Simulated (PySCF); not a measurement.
```xyz
17

C    -1.8950    1.2416   -0.6185
C    -1.1686    0.2311    0.1672
C    -1.5645   -1.1487    0.2611
C     0.0361    0.4861    0.6666
C     1.2359    1.2771    0.9913
C     1.2295   -0.3643    1.1318
C     1.7222   -1.1363    0.0201
N     2.1335   -1.7828   -0.8652
H    -1.2782    2.0662   -1.0963
H    -2.2521    0.7100   -1.5473
H    -2.7709    1.4518    0.0137
H    -1.6474   -1.3616   -0.7802
H    -0.8299   -1.7061    0.8812
H    -2.4686   -1.2759    0.9148
H     1.9365    1.6306    0.2773
H     1.3004    1.6034    2.0029
H     1.4684   -0.7103    2.1396
```

Geometry: GFN2-xTB, MD frame at 250 fs, 600 K.

These are results of PySCF, PBE0/pcSseg-1, SCF density, gas phase, non-relativistic, not measurements.

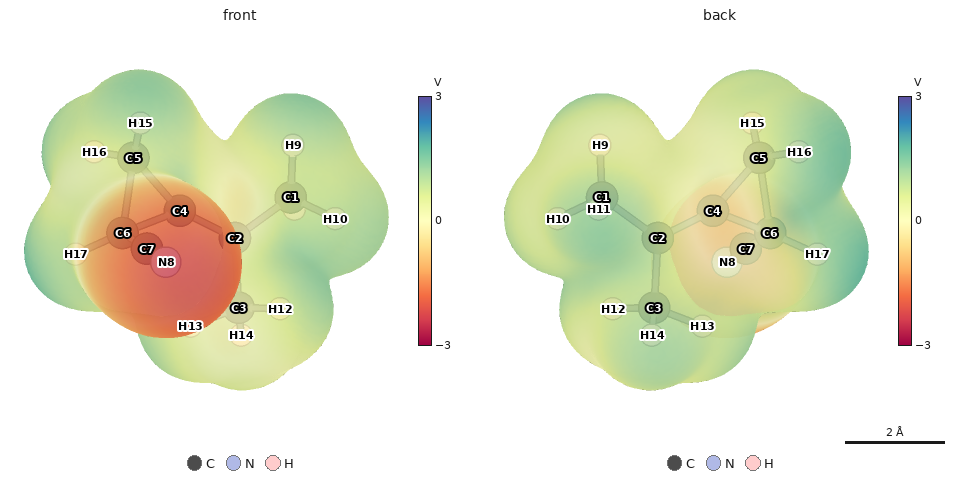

C$_{7}$H$_{9}$N. The electrostatic potential painted on the density surface at 0.004 e/bohr³, seen from the front and from behind; the colour scale runs from red (negative) to blue (positive).

### Where is the surface potential most negative and most positive?

The most negative region (about −2.3 V, or −53 kcal/mol for a unit charge) lies over N8, the most positive (about +1.7 V, or +39 kcal/mol for a unit charge) over H16 and H17. N8 is a likely acceptor of a hydrogen bond.

### What dipole moment does the calculation give?

Its dipole moment is 4.28 D.

The PBE0/pcSseg-1 NMR shielding run behind this (17 atoms in its input) took 24 s of wall time on one thread of Arm Neoverse V2, with a peak memory of 0.82 GiB. The host was shared with other jobs.
